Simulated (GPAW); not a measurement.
**Run report: SiHF, property calculation**

The run: property calculation of SiHF. Method and program: PBE/real-space grid, RKS, scalar-relativistic datasets (GPAW 26.7.0).

The geometry comes from this level: PBE0-D4/def2-TZVP.

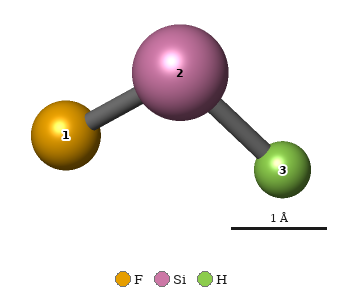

Fig. 1: The input geometry (ball-and-stick view, seen at an oblique angle; atoms are numbered from 1 in the order of the input).

## The input (run.py)
```python
import numpy as np
from ase import Atoms
from ase.units import Debye
from gpaw import GPAW

atoms = Atoms('FSiH',
    positions=[[ -1.090200,   0.024400,  -0.602300],
               [  0.186800,   0.629400,   0.173800],
               [  0.892400,  -0.718600,   0.415300]])
atoms.center(vacuum=4.5)

calc = GPAW(mode='fd', h=0.18, maxiter=150, xc='PBE', txt='-')
atoms.calc = calc

energy = atoms.get_potential_energy()
print(f'Energy: {energy:.5f} eV')
forces = atoms.get_forces()
print('Forces (eV/Ang)')
for symbol, f in zip(atoms.symbols, forces):
    print(f'{symbol:2} {f[0]:9.4f} {f[1]:9.4f} {f[2]:9.4f}')
dipole = atoms.get_dipole_moment() / Debye
print(f'Dipole = {np.linalg.norm(dipole):.3f} D')
homo, lumo = calc.get_homo_lumo()
print(f'HOMO = {homo:.3f} eV')
print(f'LUMO                    {lumo:.3f} eV')
print(f'Gap                     {lumo - homo:.3f} eV')
```

Run on 1 thread of AMD EPYC (Zen 5), 176 GiB of memory available, shared host.

Launch command:
```bash
OMP_NUM_THREADS=1 python run.py
```

## Output
```
__  _  _
 | _ |_)|_||  |
 |__||  | ||/\| - 26.7.0

units:  Angstrom and eV
cores:  1
OpenMP: False

Versions:
  Python: 3.12.14
  ASE:    3.29.0
  Numpy:  2.5.5
  Scipy:  1.18.1
  Libxc:  7.0.0

        _gpaw.cpython-312-x86_64-linux-gnu.so

Input parameters:
  mode=FD(),
  h=0.18,
  maxiter=150,
  xc=XC(name='PBE')

Diagonalizing LCAO Hamiltonian
Converting LCAO to fd mode
       .--------------------------.
      /|                          |
     / |                          |
    /  |                          |
   /   |                          |
  /    |                          |
 *     |                          |
 |     |                          |
 |     |           Si             |
 |     |            H             |
 |     |       F                  |
 |     |                          |
 |     .--------------------------.
 |    /                          /
 |   /                          /
 |  /                          /
 | /                          /
 |/                          /
 *--------------------------*

Atoms  # Å, Bohr magnetons
|   | symbol |        x |        y |        z |    initial magnetic moments |
|---|--------|----------|----------|----------|-----------------------------|
| 0 |      F | 4.500000 | 5.243000 | 4.500000 | ( 0.0000,  0.0000,  0.0000) |
| 1 |     Si | 5.777000 | 5.848000 | 5.276100 | ( 0.0000,  0.0000,  0.0000) |
| 2 |      H | 6.482600 | 4.500000 | 5.517600 | ( 0.0000,  0.0000,  0.0000) |

Unit cell  # Å
| periodic |         x |         y |         z |   lengths |    angles |
|----------|-----------|-----------|-----------|-----------|-----------|
|       no | 10.982600 |  0.000000 |  0.000000 | 10.982600 | 90.000000 |
|       no |  0.000000 | 10.348000 |  0.000000 | 10.348000 | 90.000000 |
|       no |  0.000000 |  0.000000 | 10.017600 | 10.017600 | 90.000000 |

Number of symmetries: 1
Symmetry operations  # r_c * U_cc + t_c -> r_c
|   | kind |            matrix            |
|---|------|------------------------------|
| 0 |  E   |  1, 0, 0,  0, 1, 0,  0, 0, 1 |

BZ-sampling:
  Number of BZ points: 1
  Number of IBZ points: 1

  Monkhorst-Pack size: [1, 1, 1]
  Monkhorst-Pack shift: [0, 0, 0]

K-points  # in reciprocal-cell coordinates
|   |                                coordinates |     weight |
|---|--------------------------------------------|------------|
| 0 | (  0.00000000,   0.00000000,   0.00000000) | 1.00000000 |

Uniform wave function grid shape: (np.int64(59), np.int64(55), np.int64(55))
Spin-components: 1 (collinear spins)
Bands:           9
Projectors:      13
Spin-degeneracy: 2
Datatype:        float64

  Storage: CPU
  Wave functions: 12_850_200 bytes (12_850_200 per core)

Parallelization:
  kpt:    1
  domain: 1
  band:   1

Density:
  Valence electrons: 12.0
  Components: 1
  Grid points: [60 56 56]
  Charge: 0.0  # |e|

Potential:
  Grid points: [60 56 56]

species:
  F:
    name:    Fluorine
    Z:       9.0
    valence: 7
    core:    2
    charge:  0.0  # [|e|]
    file:    F.PBE.gz
    compensation charges:
      type: gauss
      rc: 0.20  # [Å]
      lmax: 2
    cutoffs:
      filter: 1.14  # [Å]
      core: 0.74  # [Å]
    projectors
    | kind |    occ | energy [eV] | rcut [Å] |
    |------|--------|-------------|----------|
    |   2s |  2.000 |     -29.898 |    0.635 |
    |   2p |  5.000 |     -11.110 |    0.635 |
    |    s |        |      -2.687 |    0.635 |
    |    p |        |      16.102 |    0.635 |
    |    d |        |       0.000 |    0.635 |

    Using partial waves for F as LCAO basis

  Si:
    name:    Silicon
    Z:       14.0
    valence: 4
    core:    10
    charge:  0.0  # [|e|]
    file:    Si.PBE.gz
    compensation charges:
      type: gauss
      rc: 0.33  # [Å]
      lmax: 2
    cutoffs:
      filter: 1.86  # [Å]
      core: 2.06  # [Å]
    projectors
    | kind |    occ | energy [eV] | rcut [Å] |
    |------|--------|-------------|----------|
    |   3s |  2.000 |     -10.812 |    1.058 |
    |   3p |  2.000 |      -4.081 |    1.058 |
    |    s |        |      16.399 |    1.058 |
    |    p |        |      23.130 |    1.058 |
    |    d |        |       0.000 |    1.058 |

    Using partial waves for Si as LCAO basis

  H:
    name:    Hydrogen
    Z:       1.0
    valence: 1
    core:    0
    charge:  0.0  # [|e|]
    file:    H.PBE.gz
    compensation charges:
      type: gauss
      rc: 0.15  # [Å]
      lmax: 2
    cutoffs:
      filter: 0.85  # [Å]
      core: 0.53  # [Å]
    projectors
    | kind |    occ | energy [eV] | rcut [Å] |
    |------|--------|-------------|----------|
    |   1s |  1.000 |      -6.494 |    0.476 |
    |    s |        |      20.717 |    0.476 |
    |    p |        |       0.000 |    0.476 |

    Using partial waves for H as LCAO basis

Reference energy: -10612.915198  # eV

eigensolver:
  PPCG
  Converge bands: occupied
  niter=2

density mixing:
  MSR1-Mixer
  Pratt-step length: 0.05
  Maximum mixing coefficient: 0.75
  Old densities: 10
  SVD Regularization: 0.005
  Good broyden scale: 1.0
  Trust region scale: 1.0
  Backstep threshold: 4.0
  History deletion threshold: 6.0
  Fourier metric: weight=20.0, sigma=0.015

occupation numbers:
  # Zero width

FastPoissonSolver using
    Stencil: 6*3+1=19 point O(h^6) finite-difference Laplacian
    FFT axes: []
    FST axes: [np.int64(1), np.int64(2), np.int64(0)]

xc functional:
  name: PBE with 2 nearest neighbor stencil
interpolation: tri-quintic # 5. degree polynomial

Initialization done in: 1.494 s

convergence criteria:
- Maximum [total energy] change in last 3 cyles: 0.0005 eV / valence electron
- Maximum integral of absolute [dens]ity change: 0.0001 electrons / valence electron
- Maximum integral of absolute [eigenst]ate change: 4e-08 eV^2 / valence electron
maximum number of iterations: 150

SCF iterations
|iter     |     time |      energy | eigst |  dens |
|---------|----------|-------------|-------|-------|
|iter:   1| 00:00:02 |  -13.317938 | +0.97 |       |
|iter:   2| 00:00:03 |  -13.130450 | -0.21 | -0.77 |
|iter:   3| 00:00:04 |  -12.262221 | +0.28 | -0.82 |
|iter:   4| 00:00:04 |  -12.231753 | -0.40 | -1.29 |
|iter:   5| 00:00:05 |  -12.226524 | -1.36 | -1.70 |
|iter:   6| 00:00:06 |  -12.227263c| -2.22 | -2.23 |
|iter:   7| 00:00:06 |  -12.227384c| -3.11 | -2.69 |
|iter:   8| 00:00:07 |  -12.227393c| -3.89 | -3.31 |
|iter:   9| 00:00:08 |  -12.227394c| -4.75 | -3.84 |
|iter:  10| 00:00:08 |  -12.227394c| -5.40 | -4.34c|
|iter:  11| 00:00:09 |  -12.227395c| -6.19 | -4.84c|
|iter:  12| 00:00:10 |  -12.227395c| -6.79 | -5.25c|
|iter:  13| 00:00:11 |  -12.227395c| -7.54c| -5.69c|

Converged in 13 steps
SCF loop duration: 8.843 s (0.680 s/step)
Energy contributions relative to reference atoms: (reference = -10612.915198)

Energy contributions:
  Kinetic:          15.260749
  Coulomb:         -16.287875
  Zero:              0.204116
  External:          0.000000
  Xc:              -11.404384
  Entropy:           0.000000
  Spinorbit:         0.000000
  ----------------------------
  Free energy:     -12.227395
  Extrapolated:    -12.227395

dipole moment: (0.153865, 0.032054, 0.089756)  # |e|*Ang

Fermi level: -4.720
Eigenvalues  # (at kpt = [0.000, 0.000, 0.000])
| band index |      eig [eV] | occ [0-2] |
|------------|---------------|-----------|
|          0 |       -29.900 |     2.000 |
|          1 |       -13.401 |     2.000 |
|          2 |       -10.885 |     2.000 |
|          3 |       -10.819 |     2.000 |
|          4 |        -9.838 |     2.000 |
|          5 |        -5.877 |     2.000 |
|          6 |        -3.563 |     0.000 |
|          7 |        -1.089 |     0.000 |
|          8 |         0.288 |     0.000 |

Gap: 2.314 eV
Transition (v -> c):
  (s=0, k=0, n=5, [0.00, 0.00, 0.00]) -> (s=0, k=0, n=6, [0.00, 0.00, 0.00])
No difference between direct/indirect transitions
vacuum-level: 0.000  # V
Energy: -12.22739 eV

Forces  # eV/Ang
|        x |        y |        z |
|----------|----------|----------|
| -0.93503 | -0.23168 | -0.45764 |  # F    0
|  0.71413 |  0.57784 |  0.46142 |  # Si   1
|  0.09955 | -0.19725 |  0.03469 |  # H    2

Force computation time: 0.047  # s
Forces (eV/Ang)
F    -0.9350   -0.2317   -0.4576
Si    0.7141    0.5778    0.4614
H     0.0996   -0.1972    0.0347
Dipole = 0.869 D
HOMO = -5.877 eV
LUMO                    -3.563 eV
Gap                     2.314 eV
```

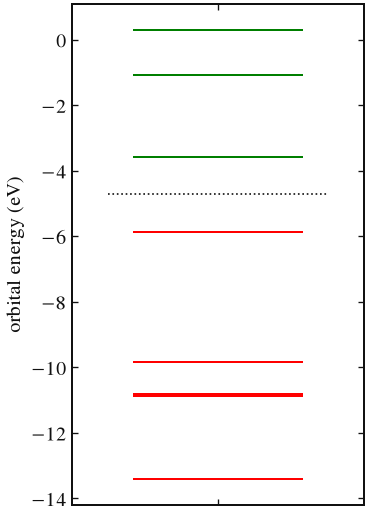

Fig. 2: Orbital energies near the frontier; the dotted line parts filled from empty levels, and levels within 0.02 eV of each other stand side by side. Highest filled −5.88 eV, lowest empty −3.56 eV, 2.32 eV apart.

## Summary

| quantity | value |
| --- | --- |
| outcome | converged |
| energy relative to the program's reference atoms | −12.2274 eV |
| largest force | 1.066 eV/Å |
| HOMO | −5.88 eV |
| LUMO | −3.56 eV |
| dipole moment | 0.87 D |
| wall time | 11 s |
| peak memory | 0.44 GiB |
